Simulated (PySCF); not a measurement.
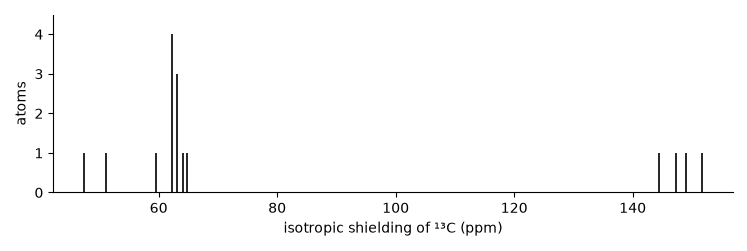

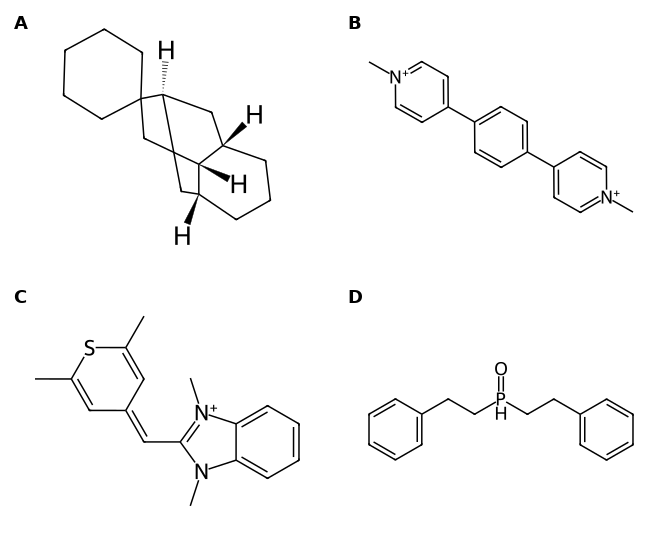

The sticks are computed shieldings of one of the molecules, for one fixed geometry (GFN2-xTB) with near-equal lines merged to their mean. Low shielding means a high chemical shift. Method: GIAO KT3/pcSseg-1 NMR shielding, non-relativistic, gas phase (PySCF 2.14.0).

> Match the spectrum to a structure.

D, `O=[PH](CCc1ccccc1)CCc1ccccc1`. Its 16 C atoms give lines at 47.4, 51.0, 59.5, 62.3 (4 atoms), 63.0 (3 atoms), 64.0, 64.9, 144.5, 147.2, 148.9, 151.6 ppm.

The geometry is semi-empirical. Around P such bond lengths and angles can be off by a tenth of an ångström or more and by several degrees, and values that hang on the shape move with them.

Cost: 4 timed runs behind this (KT3/pcSseg-1 NMR shielding; inputs of 37 to 42 atoms) took 39 to 93 s of wall time each, on one thread of various Arm Neoverse and Intel Xeon processors. The hosts were shared with other jobs.
